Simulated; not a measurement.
# What other settings do to the phonons of Rh(100) slab, 5 layers

Which inputs matter for the phonons of Rh(100) slab, 5 layers, and which break the run?

Calculated with an electronic-structure code; DFT LDA, scalar-relativistic, plane waves, PAW; PAW set soft_1.

## (1) Starting point

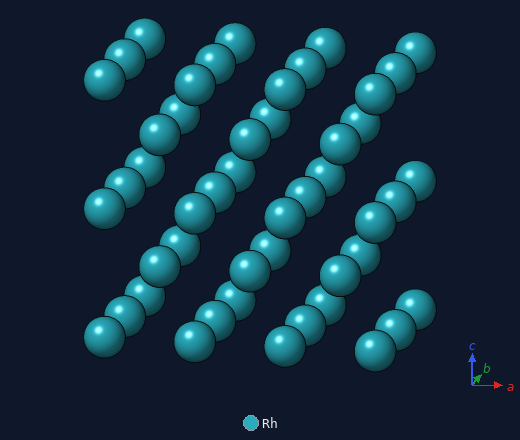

Start, viewed slightly off an axis; rhodium blue. 3×2×1 cells are drawn. Some periodic images of atoms are drawn too.

The cell holds 5 atoms: 5 Rh. Its edges and angles: a = 2.618 Å, b = 2.618 Å, c = 39.000 Å, α = 90.0°, β = 90.0°, γ = 90.0°. It derives from Rh. Vacuum lies along c.

## (2) Zone-centre response

The cell comes from relaxations at this level that are not shown. The zone centre comes first: it holds the modes that light can see, as far as symmetry allows. No field response is asked, since the mesh shows no gap.

File input.yaml:

```yaml
crystal:
  lattice:
    - [1.8509673128, 1.8509673128, 0.0]
    - [-1.8509673128, 1.8509673128, 0.0]
    - [0.0, 0.0, 38.9999984]
  atoms:
    - { symbol: Rh, position: [0.0, 0.0, 0.1683103118] }
    - { symbol: Rh, position: [0.5, 0.5, 0.2150083377] }
    - { symbol: Rh, position: [0.0, 0.0, 0.2641025749] }
    - { symbol: Rh, position: [0.5, 0.5, 0.3131968122] }
    - { symbol: Rh, position: [0.0, 0.0, 0.359894838] }
  periodic: [true, true, false]
kpoints:
  mp_grid: { grid: [16, 16, 1] }
hamiltonian:
  xc: lda
  pseudopotentials: { kind: paw, paw: { folder: soft_1 }, xc_functional: pbe }
scf:
  occupations: { method: methfessel_paxton, width: 0.2 }
output:
  eigenvalues: true
phonons:
  method: dfpt
```

Command:

```
dft run input.yaml --threads 8 --pin off --max-ram 16384MiB --backend cpu --events-out ev --progress --plain --runs-dir out
```

Numbers of over 12 decimals in the logs are rounded to 6 here.

Log:

```text
Warning: crystal.symmetry: narrowed to the stabiliser of the run's FFT grids — unitary ops 16 → 8. A phonons.method: dfpt run fills in the rows of the dynamical matrix that it does not solve by its symmetry operations, which is exact only for operations that map its FFT grids onto themselves: filled in by any other, the frequencies could depend on the order in which like atoms are typed, or, by more than the grids' own error, on where the crystal sits among the grids' points. Excluded: 8 operations. The run can therefore solve more perturbations, solve them on more k-points, or both, and cost more. [rest of the remark cut]
Engine: dft, aarch64-unknown-linux-gnu
Pseudopotentials: kind: paw
Pseudopotential: Rh, paw, valence charge 17, recommended cutoff 420 eV (normal), soft_1/Rh.paw
Functional definition: SPW92
  exchange = slater_x
  correlation = pw_c
Crystal: 5 atoms, lattice volume = 267.234 Å³
Basis set: ecut = 420 eV, 5263 PW (Γ), exchange–correlation on 36×36×540 points (8 copies of the dense FFT grid, shifted against one another)
Bands: 51, of which v1, the nominal top of the filled ones, is band 43 counted from 1 (42 counted from 0)
Symmetry: 16 space group operations
k-points: 73 of 256 (irreducible under 2 space group operations, time reversal used)
Non-local potential: Rh, projectors of the file, l = 0: 3, l = 1: 2, l = 2: 2, l = 3: 1
PAW form: soft (Blöchl's): semilocal exchange-correlation on the pseudo side does not see the compensation charge
PAW frozen core: Rh, regenerated for the run's functional, and the local potential with it (the file was generated under x = pbe(κ = 0.804, μ = 0.219515), c = pbe(β = 0.066725))
PAW one-centre angular grid: Rh, 590 points (default); XC on 64 Gauss nodes
Initial density: superposition of atomic densities (neutral atoms: chi_scale 0, normalization atom)
Initial wavefunctions: pseudopotential atomic-orbital guess
Functional: x = slater, c = lda
SCF iter   1: F=—  HF=-31393.653811 eV  |F-HF|=—  |Δ(HF+E_count)|=         —  Δρ=5.72e-2  dr2=9.00e0  ethr=3.10e-3  ⟨swp⟩=17.2  Hψ=27533  notcnv=0
preconditioner: auto → LDOS  [metal: Δε(μ)=0.005 eV  Ē_g=6.092 eV  σ=0.200 eV  W_gap=0.02  n_scr=26 (ndim 8)  ℏωp=15.2 eV  f_vac=0.710  D(μ)=5.89/eV (n_scr^D=24)  β→1.0]
SCF iter   2: F=—  HF=-31395.780730 eV  |F-HF|=—  |Δ(HF+E_count)|=    2.13e0  S|Δr|=    0.00e0  Δρ=7.54e-2  dr2=1.53e1  ethr=3.10e-3  ⟨swp⟩=4.4  Hψ=12239  notcnv=0  defer=58
SCF iter   3: F=—  HF=-31391.039177 eV  |F-HF|=—  |Δ(HF+E_count)|=    4.74e0  S|Δr|=    0.00e0  Δρ=1.76e-2  dr2=7.47e-1  ethr=3.10e-3  ⟨swp⟩=3.1  Hψ=9869  notcnv=0  defer=58
SCF iter   4: F=—  HF=-31390.792429 eV  |F-HF|=—  |Δ(HF+E_count)|=   2.47e-1  S|Δr|=    0.00e0  Δρ=1.45e-3  dr2=1.19e-2  ethr=8.79e-4  ⟨swp⟩=4.2  Hψ=10319  notcnv=0  defer=58
SCF iter   5: F=—  HF=-31390.791543 eV  |F-HF|=—  |Δ(HF+E_count)|=   8.85e-4  S|Δr|=    0.00e0  Δρ=4.29e-4  dr2=1.69e-3  ethr=1.40e-5  ⟨swp⟩=3.4  Hψ=7306  notcnv=0  defer=60
SCF iter   6: F=—  HF=-31390.791736 eV  |F-HF|=—  |Δ(HF+E_count)|=   1.93e-4  S|Δr|=    0.00e0  Δρ=4.63e-4  dr2=1.09e-3  ethr=1.98e-6  ⟨swp⟩=3.8  Hψ=9773  notcnv=0  defer=60
SCF iter   7: F=—  HF=-31390.791521 eV  |F-HF|=—  |Δ(HF+E_count)|=   2.15e-4  S|Δr|=    0.00e0  Δρ=8.46e-5  dr2=3.27e-5  ethr=1.28e-6  ⟨swp⟩=2.8  Hψ=6112  notcnv=0  defer=60
SCF iter   8: F=—  HF=-31390.791520 eV  |F-HF|=—  |Δ(HF+E_count)|=   9.40e-7  S|Δr|=    0.00e0  Δρ=3.57e-5  dr2=3.43e-6  ethr=3.84e-8  ⟨swp⟩=3.9  Hψ=9293  notcnv=0  defer=60
SCF iter   9: F=—  HF=-31390.791651 eV  |F-HF|=—  |Δ(HF+E_count)|=   1.31e-4  S|Δr|=    0.00e0  Δρ=7.58e-6  dr2=3.64e-7  ethr=4.04e-9  ⟨swp⟩=3.5  Hψ=8759  notcnv=0  defer=60
SCF iter  10: F=—  HF=-31390.791651 eV  |F-HF|=—  |Δ(HF+E_count)|=   1.47e-7  S|Δr|=    0.00e0  Δρ=2.20e-6  dr2=2.09e-8  ethr=4.29e-10  ⟨swp⟩=3.9  Hψ=9103  notcnv=0  defer=60
SCF iter  11: F=—  HF=-31390.791651 eV  |F-HF|=—  |Δ(HF+E_count)|=   2.75e-8  S|Δr|=    0.00e0  Δρ=5.21e-7  dr2=1.35e-9  ethr=2.46e-11  ⟨swp⟩=4.0  Hψ=8615  notcnv=0  defer=60
SCF iter  12: F=—  HF=-31390.791651 eV  |F-HF|=—  |Δ(HF+E_count)|=   6.70e-9  S|Δr|=    0.00e0  Δρ=2.40e-7  dr2=1.18e-10  ethr=1.59e-12  ⟨swp⟩=3.7  Hψ=8932  notcnv=0  defer=60
SCF iter  13: F=-31390.791651 eV  HF=-31390.791651 eV  |F-HF|=5.75e-10  |Δ(HF+E_count)|=   5.02e-9  S|Δr|=    0.00e0  Δρ=3.80e-8  dr2=7.23e-12  ethr=1.00e-12  ⟨swp⟩=20.6  Hψ=34004  notcnv=0
SCF 1 converged in 13 iterations: F = -31390.791651 eV  dr2 = 7.23e-12
  greatest PAW one-centre occupation: 0.998 electrons in one spin orbital (limit 2), on the Rh atom at site 3 (counted from 0), in its partial waves of l = 0
DFPT response loops at Γ: preconditioner auto → none (partly filled bands, converged f_vac=0.713); β = 0.50; Broyden in place of MSR1
SCF converged after 13 iterations
Stability not checked: this state was not tested for a lower state beside it, because cold or Methfessel-Paxton smearing, or corrected tetrahedra, fill the levels in a way that the test cannot read (fill_not_monotonic; see scf.lower_state_search)
Free energy (F): -31390.791651 eV
Harris-Foulkes:  -31390.791651 eV  (|F-HF|=5.75e-10)
Internal energy: -31390.797170 eV  (E = F + TS)
E sigma→0 (E₀):  -31390.793031 eV
Entropy (-TS):   0.005519 eV (1.104 meV/atom)
Fermi energy:    -5.504185 eV
Step filling:    the computed levels leave a gap of 0.0156 eV = 0.1 smearing widths at the electron count; against every level under it full and every level over it empty, smearing changes F+E_penalty+E_count by +6.722 meV and its σ→0 estimate by +5.342 meV
--- Per-component energies (eV) ---
  E_band       = -2793.140842
  E_kinetic    = 2693.561312
  E_local      = -642206.951046  (includes V_loc(G=0)·N_el)
  E_nonlocal   = 1523.962248
  E_hartree    = 318962.533306
  E_xc         = -1003.550111
  E_vxc        = -1264.545257  (∫ρ·V_xc dr)
  E_paw        = -17403.283036  (= ΣΔE_a)
  E_vpaw       = -1464.235120  (= ΣTr[D̂ρ^β])
  E_aug_tail   = 0.000068  (compensation charges beyond the density's cutoff)
  E_ewald      = 306039.817679
  E_core_change = 3.112410  (= ΣΔE_core)
  E_smearing   = 0.005519  (= −TS)
  E_closure    = -0.000000  (closes the sum)
  Σ components = -31390.791651   (vs F -31390.791651, Δ=0.00e0)
--- Band table (eV; the first three rows and the last of 73) ---
  k-point 0: bands = [... 39 lower, -6.3223, -6.2901, -6.0431, -5.4269, -5.3260, -5.3260, -4.9093, -4.7918, ... 4 higher]
  k-point 1: bands = [... 39 lower, -6.3811, -5.9794, -5.8300, -5.7299, -5.6965, -5.1230, -5.0769, -5.0215, ... 4 higher]
  k-point 2: bands = [... 39 lower, -6.5673, -6.1571, -6.0838, -6.0027, -5.9385, -5.1908, -5.1623, -4.9649, ... 4 higher]
  k-point 72: bands = [... 39 lower, -5.0441, -4.3589, -4.3575, -4.2541, -3.8012, -3.8012, -1.0152, -1.0152, ... 4 higher]
--- Phonons (Γ-DFPT): 10 representative perturbations + reference, on 73 of 256 k-points (Σ response iterations 57) ---
  ASR residual: 1.166e-4 → 0.000e0 eV/Å²; symmetrization residual: 3.914e-5 eV/Å²
  The last average, over the group as it would stand without the narrowing to the FFT grids, took up to 4.021e-5 eV/Å² of the zone centre's force constants
  ASR residual per site (eV/Å²): 5.48e-5 1.17e-4 2.80e-5 1.06e-4 2.72e-5
  Γ frequencies (cm⁻¹): 0.00 0.00 0.00 70.04 70.04 107.14 129.28 129.28 177.29 177.29 190.36 190.36 194.55 242.99 245.43
  non-analytic LO–TO correction: not included (Born effective charges unavailable; polar crystals: no LO–TO splitting at Γ)
```

Elapsed: 3.8 min, on 8 threads of Arm Neoverse V2, shared host; peak memory 2.9 GiB; 28 min of CPU time.

In the SCF lines HF is the Harris–Foulkes energy and dr2 the Hartree energy of the density residual, in eV; the loop may stop once dr2 is under the threshold and the program's other checks hold. Hψ counts applications of the Hamiltonian.

Numbers from this step:

* gap on the k-mesh: 0 eV
* sum-rule residual before enforcement: 1.17e-4 eV/Å²
* point group: 4/mmm
* area per atom: 1.37 Å²
* highest optical mode at the zone centre (no LO-TO term): 245.4 cm⁻¹
* lowest optical zone-centre mode: 70.04 cm⁻¹

Patterns of degenerate modes are one choice out of their space. Modes at Γ:

| mode | frequency (cm⁻¹) | symmetry |
| --- | --- | --- |
| 1 | 0.0 | acoustic |
| 2 | 0.0 | acoustic |
| 3 | 0.0 | acoustic |
| 4 | 70.0 | Eg |
| 5 | 70.0 | Eg |
| 6 | 107.1 | A1g |
| 7 | 129.3 | Eu |
| 8 | 129.3 | Eu |
| 9 | 177.3 | Eg |
| 10 | 177.3 | Eg |
| 11 | 190.4 | Eu |
| 12 | 190.4 | Eu |
| 13 | 194.6 | A2u |
| 14 | 243.0 | A1g |
| 15 | 245.4 | A2u |

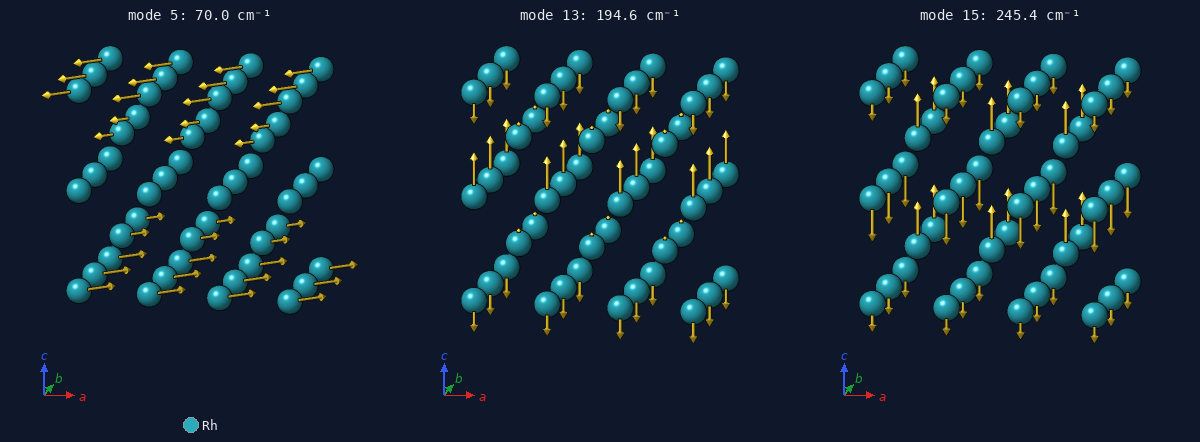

Displacement patterns of modes 5, 13 and 15 at Γ; arrows are exaggerated. 3×2×1 cells are drawn. Some periodic images of atoms are drawn too.

Before it was imposed, the acoustic sum rule was missed by 1.2e-4 eV/Å². Small misses are needed for a sound result but don't prove that mesh and cutoff are converged. The lowest optical mode is real, 70.0 cm⁻¹.

## (3) Response at finite wavevector

Stability and thermal properties need the whole zone. Linear response on a 2×2×1 q mesh gives force constants as far as a supercell of that size would.

input.yaml, as its differences from that of step 2:

```diff
@@ -23 +23,6 @@
   method: dfpt
+  qmesh: [2, 2, 1]
+  temperatures: { t_max: 1000, t_step: 50 }
+  qpath:
+    path: [[0.0, 0.0, 0.0], [0.0, 0.5, 0.0], [0.5, 0.5, 0.0], [0.0, 0.0, 0.0]]
+    npoints: 10
```

Log:

```text
[...]
Crystal: 5 atoms, lattice volume = 267.234 Å³
Basis set: ecut = 420 eV, 5263 PW (Γ), exchange–correlation on 36×36×540 points (8 copies of the dense FFT grid, shifted against one another)
Bands: 51, of which v1, the nominal top of the filled ones, is band 43 counted from 1 (42 counted from 0)
Symmetry: 16 space group operations
k-points: 45 of 256 (irreducible under 8 space group operations)
[...]
SCF iter   1: F=—  HF=-31393.652906 eV  |F-HF|=—  |Δ(HF+E_count)|=         —  Δρ=5.72e-2  dr2=8.99e0  ethr=3.10e-3  ⟨swp⟩=17.2  Hψ=16879  notcnv=0
[...]
SCF iter  13: F=-31390.791651 eV  HF=-31390.791651 eV  |F-HF|=2.36e-10  |Δ(HF+E_count)|=   4.11e-9  S|Δr|=    0.00e0  Δρ=4.19e-8  dr2=8.25e-12  ethr=1.00e-12  ⟨swp⟩=21.8  Hψ=19268  notcnv=0
SCF 1 converged in 13 iterations: F = -31390.791651 eV  dr2 = 8.25e-12
[...]
phonons: the bands overlap, so this run is a metal and interpolates without the dipole-dipole term. If the crystal is really an insulator or semiconductor, its LO-TO splitting is missing
NSCF: frozen V_eff on 45 k-points
WARN: eigensolver did not converge (k=5): 1 band(s) unlocked after 2 eigensolves, warm-restarted (20 sweeps on the last) at ethr=2.59e-12 eV (storage-precision floor; scheduled 1.00e-12 eV) (lowest unlocked band 50, counted from 0; max residual 1.38e-4 eV among the unlocked bands, 1.38e-4 eV over every band; other slots of this pass that fall short are told together in one closing line; warning suppressed until the next SCF loop or pass starts)
WARN: eigensolver did not converge in 22 slots of this pass, the one above among them; of largest residual over every band (k=35): 1 band(s) unlocked (lowest unlocked band 50, counted from 0; max residual 3.49e-2 eV among the unlocked bands, 3.49e-2 eV over every band); of lowest unlocked band (k=5): band 50
[...]
DFPT response loops at q = (0, 0, 0) (fractional): preconditioner auto → none (partly filled bands, converged f_vac=0.713); β = 0.50; Broyden in place of MSR1
[...]
SCF converged after 13 iterations
[...]
Free energy (F): -31390.791651 eV
[...]
Internal energy: -31390.797170 eV  (E = F + TS)
E sigma→0 (E₀):  -31390.793031 eV
Entropy (-TS):   0.005519 eV (1.104 meV/atom)
Fermi energy:    -5.504186 eV
[...]
--- Band table (eV; the first three rows and the last of 45) ---
  k-point 0: bands = [... 39 lower, -6.3223, -6.2901, -6.0431, -5.4269, -5.3260, -5.3260, -4.9093, -4.7918, ... 4 higher]
  k-point 1: bands = [... 39 lower, -6.3811, -5.9794, -5.8300, -5.7299, -5.6965, -5.1230, -5.0769, -5.0215, ... 4 higher]
  k-point 2: bands = [... 39 lower, -6.5673, -6.1571, -6.0838, -6.0027, -5.9385, -5.1908, -5.1623, -4.9649, ... 4 higher]
  k-point 44: bands = [... 39 lower, -5.0441, -4.3589, -4.3575, -4.2541, -3.8012, -3.8012, -1.0152, -1.0152, ... 4 higher]
--- Phonons (Γ-DFPT): 10 representative perturbations + reference (Σ response iterations 52) ---
  ASR residual: 9.396e-5 → 0.000e0 eV/Å²; symmetrization residual: 1.735e-5 eV/Å²
[...]
ASR residual per site (eV/Å²): 1.20e-5 9.40e-5 8.74e-5 8.30e-5 3.93e-5
[...]
--- Phonons (arbitrary-q DFPT): 3 irreducible q on the 2×2×1 mesh ---
  q = [0.0000, 0.0000, 0.0000] (star 1, of the zone-centre solve; hermiticity 2.28e-6, symmetrization 3.19e-13, taken by the last average 9.10e-7): -0.00 -0.00 0.00 70.04 70.04 107.14 129.28 129.28 177.29 177.29 190.36 190.36 194.55 242.99 245.43
  q = [0.0000, -0.5000, 0.0000] (star 2, 10 solved perturbations in 1055 linear systems a pass and spin channel, the states on 130 of 256 k-point pairs; hermiticity 1.83e-6, symmetrization 3.83e-9, taken by the last average 7.80e-7): 127.50 131.07 134.64 140.90 142.40 147.81 149.78 149.78 150.73 181.98 225.77 237.99 253.94 262.08 276.39
[...]
sum rule: each row above includes the acoustic sum rule's correction from the zone centre's row sums; it moved no ω² by more than (0.50 cm⁻¹)²
  mesh force constants: q→R imaginary residual 9.11e-18; ASR residual 9.396e-5 → 0.000e0 eV/Å²; symmetrization residual 1.421e-14 eV/Å²
  interpolated dispersion: 31 rows × 15 modes
  density of states and harmonic sums: on the 24×24×1 q-mesh, interpolated from the force constants of a 2×2×1 supercell (no non-analytic term)
  largest difference from the sums on the solved wave vectors: F 1.31e-1 eV, S 1.95e-4 and C_V 6.42e-5 eV/K
  zero-point energy: 0.166487 eV/cell   skipped modes (ω ≤ 0): 3   left out of the sums: 3.47e-4 of the cell's modes: C_V's classical limit lies that fraction below 3 k_B per atom; for a crystal, a wire or a layer, F and S can be off by more, and a phonons.interpolated_qmesh denser along its periods is the remedy for the sampling
```

Elapsed: 9.8 min, on 8 threads; peak memory 4 GiB; 75 min of CPU time.

Numbers from this step:

* sum-rule residual before enforcement: 9.40e-5 eV/Å²
* lowest frequency on the path: 0 cm⁻¹
* highest frequency on the path or at a solved wavevector: 276.4 cm⁻¹
* mean frequency: 179.1 cm⁻¹
* lowest mode on the q mesh (acoustic modes at Γ apart): 70.04 cm⁻¹

Frequencies (cm⁻¹) solved at each irreducible wavevector; negative means imaginary. Frequencies by wavevector, by row:

| q in reciprocal lattice units | star | mode 1 | mode 2 | mode 3 | mode 4 | mode 13 | mode 14 | mode 15 |
| --- | --- | --- | --- | --- | --- | --- | --- | --- |
| 0 0 0 | 1 | 0 | 0 | 0 | 70 | 194.6 | 243 | 245.4 |
| 0 -0.5 0 | 2 | 127.5 | 131.1 | 134.6 | 140.9 | 253.9 | 262.1 | 276.4 |
| -0.5 -0.5 0 | 1 | 176.4 | 182.7 | 189.4 | 191 | 236.9 | 252.4 | 252.4 |

Symmetry leaves 3 wavevectors to solve. The lowest mode among them, the acoustic zeros apart, lies at Γ and is real, 70.0 cm⁻¹.

## (4) Test: a supercell key

The change under test: a supercell key. Against the base run the input also has no q mesh and a cap on SCF iterations.

This step: DFT LDA, scalar-relativistic, plane waves, PAW.

input.yaml, as its differences from that of step 3:

```diff
@@ -19,2 +19,3 @@
   occupations: { method: methfessel_paxton, width: 0.2 }
+  max_iter: 80
 output:
@@ -23,6 +24,2 @@
   method: dfpt
-  qmesh: [2, 2, 1]
-  temperatures: { t_max: 1000, t_step: 50 }
-  qpath:
-    path: [[0.0, 0.0, 0.0], [0.0, 0.5, 0.0], [0.5, 0.5, 0.0], [0.0, 0.0, 0.0]]
-    npoints: 10
+  supercell: [2, 2, 2]
```

Log:

```text
Error: invalid value for `phonons.supercell`: set with method: dfpt — a finite-displacement knob: the key is read under method: fd alone, which displaces atoms in that supercell; dfpt displaces nothing. How far the force constants reach is set under fd by supercell's repeats or qmesh's divisions, and under dfpt by the divisions of qmesh, the mesh of wave vectors that it solves, the costly one; without qmesh dfpt forms no density of states and no thermodynamic sums. Remove supercell
```

Run time: 0.02 s. Hardware: 8 threads; peak memory 0.033 GiB.

The input was rejected at the start.

The program's message: “Error: invalid value for `phonons.supercell`: set with method: dfpt — a finite-displacement knob: the key is read under method: fd alone, which displaces atoms in that supercell; dfpt displaces nothin …”

The fault put into the input: a supercell asked of linear response.

(Continued in part 2 of 2.)

[Logs are printed without paths, hosts, clocks, repeated set-up lines and the standing remarks that a program may print on its own settings, such as how far it seeks lower states.]

[Hosts, paths, dates, database ids (printed as entryN), source tags and the programs' standing remarks are cut or masked in the printed files.]
